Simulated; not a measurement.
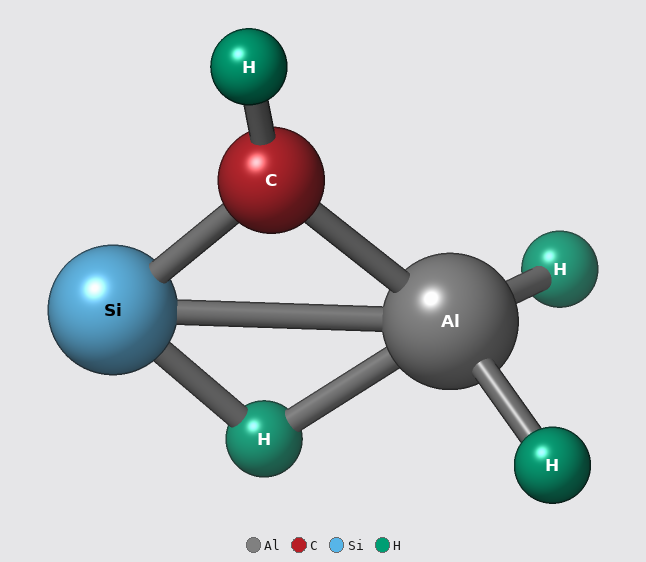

Charge −1, singlet. Computed geometry: PBE0-D4/def2-TZVPD optimisation. No frequency run is at hand to confirm it as a minimum. Level of theory: RKS PBE0-D4/def2-TZVPPD.

Computed properties:

The species is CH₄AlSi⁻.
- HOMO energy (Kohn–Sham orbital): −1.29 eV
- dispersion correction: −15.8 kJ/mol

The PBE0-D4/def2-TZVPPD run behind this (7 atoms in its input) took 3.5 s of wall time on 2 threads of Intel Xeon Platinum 8175M. The host was shared, and the program was a development build.
